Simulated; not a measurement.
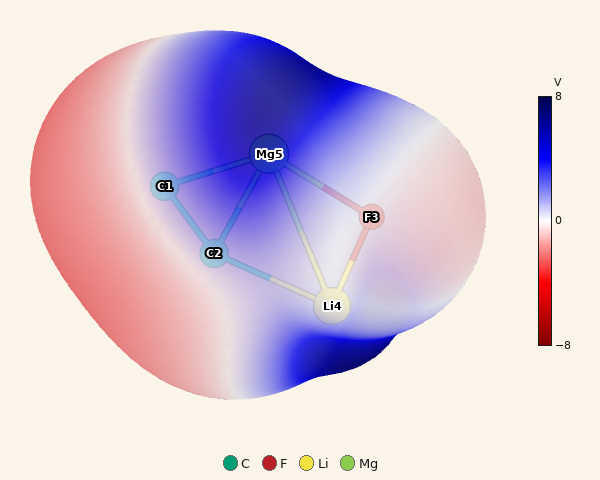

Figure 1: C$_{2}$FLiMg. The molecular electrostatic potential painted on the density surface at 0.001 e/bohr³, seen at a tilt; the colour scale runs from red (negative) to blue (positive).

Geometry: PBE-D3(BJ)/def2-SVP.

The calculation used an electronic-structure code, isolated molecule in a Gaussian basis; Kohn-Sham density functional theory, functional PBE0.

The calculation's input:

```
crystal:
  periodic: [false, false, false]
  atoms:
    - {symbol: C, position_ang: [1.479843, 0.053536, 1.198512]}
    - {symbol: C, position_ang: [0.799304, 0.921381, 0.548432]}
    - {symbol: F, position_ang: [-1.423152, -0.607164, -0.664753]}
    - {symbol: Li, position_ang: [-0.843278, 1.147391, -0.630933]}
    - {symbol: Mg, position_ang: [0.004132, -1.099914, 0.421832]}
basis:
  gaussian:
    orbitals: def2-TZVPD
hamiltonian:
  xc: pbe0
output: {forces: true, orbitals: {seedname: orbitals}}
```

Launched as:

```sh
dft run input.yaml --threads 1 --pin off --max-ram 2610MiB --events-out events.jsonl --progress --plain --runs-dir runs
```

Describe the electrostatic potential map.

Answer. The most negative region (about −2.1 V) lies over C1 and C2, the most positive (about +7.1 V) over Li4.

How polar is the molecule by this calculation?

Answer. Its dipole moment is 6.35 D.

Cost: the run behind this (5 atoms in its input) took 19 s (wall time) on one thread of AMD EPYC (Zen 3). The host was shared with other jobs. The program was a development build.
